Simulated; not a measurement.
# MnZn (Pm-3m): relaxing the cell for a phonon run

Task: relax MnZn (Pm-3m) tightly.

Calculated with an electronic-structure code; DFT PBEsol, scalar-relativistic, plane waves, PAW; PAW set soft_1.

In doubt: warnings of the run leave room for a lower electronic state (steps 3, 4, 7), so energies may not be the lowest and differences between runs may mislead.

## 1. The starting structure

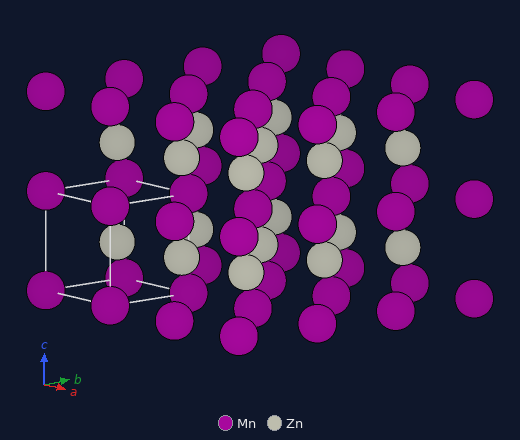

Start, viewed from a free direction; manganese purple, zinc light grey. 3×3×2 cells are drawn. Some periodic images of atoms are drawn too.

## 2. A magnetic order at the starting cell, 2 atoms

Phonons depend on the magnetic state, so simple orders are compared first, at the starting cell. This run starts ferromagnetic.

Contents of input.yaml:

```yaml
crystal:
  lattice:
    - [3.07, 0.0, 0.0]
    - [0.0, 3.07, 0.0]
    - [0.0, 0.0, 3.07]
  atoms:
    - { symbol: Mn, position: [0.0, 0.0, 0.0], spin: 4.0 }
    - { symbol: Zn, position: [0.5, 0.5, 0.5] }
kpoints:
  mp_grid: { grid: [10, 10, 10] }
hamiltonian:
  xc: pbesol
  pseudopotentials: { kind: paw, paw: { folder: soft_1 }, xc_functional: pbe }
scf:
  occupations: { method: gaussian, width: 0.05 }
  max_iter: 100
output:
  forces: true
  stress: true
  eigenvalues: true
  populations: true
magnetization:
  spin_polarized: true
```

Run with:

```console
> dft run input.yaml --threads 4 --pin off --max-ram 10240MiB --backend cpu --events-out ev --progress --plain --runs-dir out
```

Numbers of over 12 decimals in the logs are rounded to 6 here.

Output:

```text
Engine: dft, x86_64-unknown-linux-gnu
Pseudopotentials: kind: paw
Pseudopotential: Mn, paw, valence charge 15, recommended cutoff 420 eV (normal), soft_1/Mn.paw
Pseudopotential: Zn, paw, valence charge 12, recommended cutoff 420 eV (normal), soft_1/Zn.paw
Functional definition: PBEsol
  exchange = pbesol_x
  correlation = pbesol_c
[...]
k-point 2 ↑: bands = [... 10 lower, 10.2316, 10.2648, 11.1877, 11.1877, 11.4767, 15.5482, 19.9714, 19.9714, ... 2 higher]
  k-point 55 ↓: bands = [... 10 lower, 10.9907, 10.9907, 14.9733, 14.9733, 15.4932, 17.9242, 17.9242, 17.9242, ... 2 higher]
--- Löwdin populations: 2 sites ---
  site symbol       q [e]    m [muB]
     0     Mn     15.0562     3.2972
     1     Zn     11.2090    -0.0554
  spilling = 0.027215 (of n_electrons = 27.000000)
[key lines of the parts left out:]
SCF converged after 12 iterations
Magnetization: 3.0745 μB (15.0373 up, 11.9627 down)
Free energy (F): -7149.289689 eV
Fermi energy:    12.773130 eV
P = ⅓ Tr σ = -12.2943 GPa (-122.943 kbar)
```

The job ended after 1.5 s (4 threads of AMD EPYC 9R45, shared host; peak memory 0.41 GiB).

Numbers from this step:

```
magnetization          : 3.075 μB
absolute magnetization : 3.405 μB
site moments           : 3.110, -0.07125 μB
pressure               : -12.29 GPa
volume per atom        : 14.47 Å³
gap on the k-mesh      : 0 eV
```

The cell carries a net spin moment of 3.07 μB and an absolute one of 3.41 μB.

## 3. A magnetic order at the starting cell, 4 atoms

Phonons depend on the magnetic state, so simple orders are compared first, at the starting cell. This run starts antiferromagnetic, q = (0.5, 0.5, 0.5).

System of this step: MnZn (Pm-3m). The structure is cubic, space group Pm-3m (No. 221). Conventional cell: a = 3.070 Å, b = 3.070 Å, c = 3.070 Å, α = 90.00°, β = 90.00°, γ = 90.00°. Mn has 8 Zn at 2.66 Å nearest. Nearest to Zn lie 8 Mn at 2.66 Å. Farther neighbours are not listed.

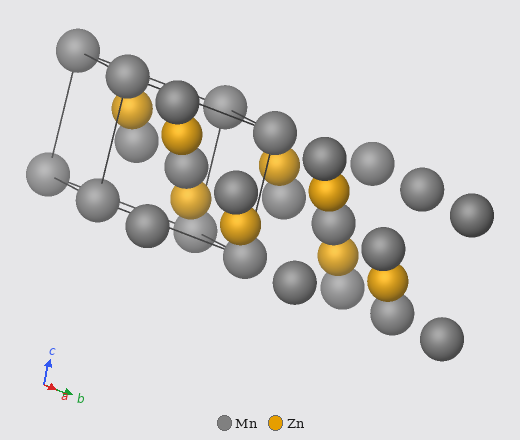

The cell of this step (manganese grey, zinc orange). 2×2×1 cells are drawn. Some periodic images of atoms are drawn too.

input.yaml, the sections that differ from step 2:

```yaml
crystal:
  lattice:
    - [3.07, 3.07, 0.0]
    - [3.07, 0.0, 3.07]
    - [3.07, 0.0, -3.07]
  atoms:
    - { symbol: Mn, position: [0.0, 0.0, 0.0], spin: 4.0 }
    - { symbol: Mn, position: [0.0, 0.5, 0.5], spin: -4.0 }
    - { symbol: Zn, position: [0.5, 0.25, 0.75] }
    - { symbol: Zn, position: [0.5, 0.75, 0.25] }
# kpoints, hamiltonian, scf, output, magnetization: as in step 2
```

Output:

```text
[...]
Crystal: 4 atoms, lattice volume = 57.869 Å³
Basis set: ecut = 420 eV, 1139 PW (Γ), exchange–correlation on 60×60×60 points (8 copies of the dense FFT grid, shifted against one another)
Bands: 38, of which v1, the nominal top of the filled ones, is band 27 counted from 1 (26 counted from 0)
Symmetry: 48 space group operations
[...]
k-point 46 ↓: bands = [... 23 lower, 10.7027, 10.8407, 11.0439, 11.4177, 13.4716, 13.6968, 13.7682, 14.1297, ... 7 higher]
--- Löwdin populations: 4 sites ---
  site symbol       q [e]    m [muB]
     0     Mn     14.9442     3.6703
     1     Mn     14.9442    -3.6703
     2     Zn     11.2540     0.0000
     3     Zn     11.2540     0.0000
  spilling = 0.029696 (of n_electrons = 54.000000)
[key lines of the parts left out:]
SCF converged after 12 iterations
Magnetization: 0.0000 μB (27.0000 up, 27.0000 down)
Free energy (F): -14298.688527 eV
Fermi energy:    13.080383 eV
P = ⅓ Tr σ = -9.7780 GPa (-97.780 kbar)
```

It took 1.3 s on 4 threads; peak memory 0.55 GiB; 4.4 s of CPU time.

This step gave:

```yaml
absolute_magnetization: 7.533 μB
site_moments: 3.428, -3.428, 2.48e-17, -1.21e-16 μB
pressure: -9.778 GPa
```

The cell carries a net spin moment of 0.00 μB and an absolute one of 7.53 μB, so the moments cancel.

## 4. A magnetic order at the starting cell, 4 atoms (run 2)

Phonons depend on the magnetic state, so simple orders are compared first, at the starting cell. This run starts antiferromagnetic, q = (0, 0, 0.5).

input.yaml, the sections that differ from step 3:

```yaml
crystal:
  lattice:
    - [3.07, 0.0, 0.0]
    - [0.0, 3.07, 0.0]
    - [0.0, 0.0, 6.14]
  atoms:
    - { symbol: Mn, position: [0.0, 0.0, 0.0], spin: 4.0 }
    - { symbol: Mn, position: [0.0, 0.0, 0.5], spin: -4.0 }
    - { symbol: Zn, position: [0.5, 0.5, 0.25] }
    - { symbol: Zn, position: [0.5, 0.5, 0.75] }
kpoints:
  mp_grid: { grid: [10, 10, 6] }
# hamiltonian, scf, output, magnetization: as in step 3
```

Output:

```text
[...]
Crystal: 4 atoms, lattice volume = 57.869 Å³
Basis set: ecut = 420 eV, 1173 PW (Γ), exchange–correlation on 48×48×90 points (8 copies of the dense FFT grid, shifted against one another)
Bands: 38, of which v1, the nominal top of the filled ones, is band 27 counted from 1 (26 counted from 0)
Symmetry: 16 space group operations
[...]
k-point 83 ↓: bands = [... 23 lower, 11.2254, 11.2254, 11.9957, 13.6513, 14.2347, 14.2347, 15.1459, 15.2696, ... 7 higher]
--- Löwdin populations: 4 sites ---
  site symbol       q [e]    m [muB]
     0     Mn     15.0181     3.5658
     1     Mn     15.0181    -3.5658
     2     Zn     11.2424     0.0000
     3     Zn     11.2424     0.0000
  spilling = 0.027390 (of n_electrons = 54.000000)
[key lines of the parts left out:]
SCF converged after 12 iterations
Magnetization: 0.0000 μB (27.0000 up, 27.0000 down)
Free energy (F): -14298.462467 eV
Fermi energy:    12.838704 eV
P = ⅓ Tr σ = -9.0064 GPa (-90.064 kbar)
```

Elapsed: 2.9 s, on 4 threads; peak memory 0.65 GiB; 11 s of CPU time.

The cell carries a net spin moment of 0.00 μB and an absolute one of 7.19 μB, so the moments cancel.

## 5. The orders compared

An antiferromagnetic start is carried into the relaxation if it ends more than 3 meV per atom below the ferromagnetic start.

Numbers from this step:

```
start carried on : antiferromagnetic, q = (0.5, 0.5, 0.5)
```

Orders, by row:

| starting order | atoms | energy from the first start (meV/atom) | largest moment (μB) | gap on mesh (eV) | net moment of the cell (μB) | order kept |
| --- | --- | --- | --- | --- | --- | --- |
| ferromagnetic | 2 | 0 | 3.11 | 0 | 3.07 | yes |
| antiferromagnetic, q = (0.5, 0.5, 0.5) | 4 | -27 | 3.43 | 0 | 0 | yes |
| antiferromagnetic, q = (0, 0, 0.5) | 4 | 29.6 | 3.34 | 0 | 0 | yes |

The start carried on is the antiferromagnetic, q = (0.5, 0.5, 0.5) one.

## 6. Probe on a coarse mesh

A quick single point on a coarse mesh tells whether the cell has a gap and how far it is from rest, which sets the k mesh and smearing that follow.

input.yaml, the sections that differ from step 4:

```yaml
crystal:
  lattice:
    - [3.07, 3.07, 0.0]
    - [3.07, 0.0, 3.07]
    - [3.07, 0.0, -3.07]
  atoms:
    - { symbol: Mn, position: [0.0, 0.0, 0.0], spin: 4.0 }
    - { symbol: Mn, position: [0.0, 0.5, 0.5], spin: -4.0 }
    - { symbol: Zn, position: [0.5, 0.25, 0.75] }
    - { symbol: Zn, position: [0.5, 0.75, 0.25] }
kpoints:
  mp_grid: { grid: [6, 6, 6] }
scf:
  occupations: { method: gaussian, width: 0.1 }
  lower_state_search: "off"
# hamiltonian, output, magnetization: as in step 4
```

Output:

```text
[...]
Crystal: 4 atoms, lattice volume = 57.869 Å³
Basis set: ecut = 420 eV, 1139 PW (Γ), exchange–correlation on 60×60×60 points (8 copies of the dense FFT grid, shifted against one another)
Bands: 38, of which v1, the nominal top of the filled ones, is band 27 counted from 1 (26 counted from 0)
Symmetry: 48 space group operations
[...]
k-point 15 ↓: bands = [... 23 lower, 10.6963, 10.7896, 11.1312, 11.4315, 13.3471, 13.7363, 13.7752, 14.1424, ... 7 higher]
--- Löwdin populations: 4 sites ---
  site symbol       q [e]    m [muB]
     0     Mn     14.9427     3.6836
     1     Mn     14.9427    -3.6836
     2     Zn     11.2556     0.0000
     3     Zn     11.2556     0.0000
  spilling = 0.029690 (of n_electrons = 54.000000)
[key lines of the parts left out:]
SCF converged after 11 iterations
Magnetization: 0.0000 μB (27.0000 up, 27.0000 down)
Free energy (F): -14298.705504 eV
Fermi energy:    13.076784 eV
P = ⅓ Tr σ = -9.5913 GPa (-95.913 kbar)
```

It took 0.47 s on 4 threads; peak memory 0.43 GiB.

This step gave:

```yaml
absolute_magnetization: 7.557 μB
site_moments: 3.442, -3.442, 1.52e-16, -2.57e-16 μB
pressure: -9.591 GPa
```

The coarse mesh shows no gap and a pressure of -9.6 GPa.

## 7. Coarse relaxation

A rough relaxation comes first, because large forces or stress need no tight tolerances yet.

input.yaml, the sections that differ from step 6:

```yaml
crystal:
  lattice:
    - [3.07, 3.07, 0.0]
    - [3.07, 0.0, 3.07]
    - [3.07, 0.0, -3.07]
  atoms:
    - { symbol: Mn, position: [0.0, 0.0, 0.0], spin: 3.79 }
    - { symbol: Mn, position: [0.0, 0.5, 0.5], spin: -3.79 }
    - { symbol: Zn, position: [0.5, 0.25, 0.75] }
    - { symbol: Zn, position: [0.5, 0.75, 0.25] }
scf:
  occupations: { method: gaussian, width: 0.1 }
relax:
  adjacent_minimum: "off"
  f_tol: 0.05
  max_steps: 80
  cell: { stress_tol: 0.5 }
# kpoints, hamiltonian, output, magnetization: as in step 6
```

Output:

```text
[...]
Crystal: 4 atoms, lattice volume = 57.869 Å³
Basis set: ecut = 420 eV, 1139 PW (Γ), exchange–correlation on 60×60×60 points (8 copies of the dense FFT grid, shifted against one another)
Bands: 37, of which v1, the nominal top of the filled ones, is band 27 counted from 1 (26 counted from 0)
Symmetry: 48 space group operations
[...]
- { symbol: Mn, position: [0, 0.5, 0.5] }
    - { symbol: Zn, position: [0.5, 0.250000, 0.750000] }
    - { symbol: Zn, position: [0.5, 0.75, 0.250000] }
--- Löwdin populations: 4 sites ---
  site symbol       q [e]    m [muB]
     0     Mn     15.0202     3.3851
     1     Mn     15.0202    -3.3851
     2     Zn     11.2132     0.0000
     3     Zn     11.2132     0.0000
  spilling = 0.028394 (of n_electrons = 54.000000)
[key lines of the parts left out:]
SCF converged after 10 iterations
Magnetization: 0.0000 μB (27.0000 up, 27.0000 down)
Free energy (F): -14298.901945 eV
Fermi energy:    14.929745 eV
P = ⅓ Tr σ = 0.0356 GPa (0.356 kbar)
```

Run time: 2.3 s. Hardware: 4 threads; peak memory 0.46 GiB.

The steps of the relaxation:

| step | energy less that of the first step (eV) | largest force component (eV/Å) | pressure (GPa) | volume (Å³) |
| --- | --- | --- | --- | --- |
| 1 | 0.0000 | 0.0000 | -9.59 | 57.87 |
| 2 | -0.1903 | 0.0000 | -2.70 | 53.25 |
| 3 | -0.2026 | 0.0000 | 0.68 | 51.63 |
| 4 | -0.2029 | 0.0000 | 0.01 | 51.93 |
| 5* | -0.1964 | 0.0000 | 0.04 | 51.93 |

Relaxation steps marked * repeat the geometry before them on a plane-wave basis chosen anew for their cell, so energy and pressure can jump there.

The run keeps the 48 symmetry operations that it works with, so distortions that break them were not tested.

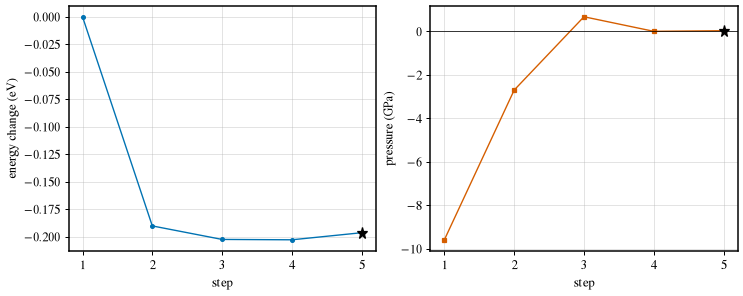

Energy and pressure along the relaxation. Stars mark steps on a basis chosen anew.

| cell as run | before | after | change |
| --- | --- | --- | --- |
| a (Å) | 4.342 | 4.188 | -3.5 % |
| b (Å) | 4.342 | 4.188 | -3.5 % |
| c (Å) | 4.342 | 4.188 | -3.5 % |
| volume (Å³/atom) | 14.47 | 12.98 | -10.3 % |

The relaxed structure:

```xyz
4
Lattice="2.9612 2.9612 0.0000 2.9612 0.0000 2.9612 2.9612 0.0000 -2.9612" Properties=species:S:1:pos:R:3 pbc="T T T"
Mn    0.0000    0.0000    0.0000
Mn    2.9612    0.0000    0.0000
Zn    4.4417    1.4806   -1.4806
Zn    4.4417    1.4806    1.4806
```

This step gave:

```yaml
absolute_magnetization: 6.923 μB
site_moments: 3.130, -3.130, 2.01e-17, -1.24e-16 μB
pressure: 0.03556 GPa
volume_per_atom: 12.98 Å³
```

In this step the volume went from 14.47 to 12.98 Å³/atom.

(Part 1 of 2 ends here.)

[Logs are printed without paths, hosts, clocks, repeated set-up lines and the standing remarks that a program may print on its own settings, such as how far it seeks lower states.]

[Hosts, paths, dates, database ids (printed as entryN), source tags and the programs' standing remarks are cut or masked in the printed files.]
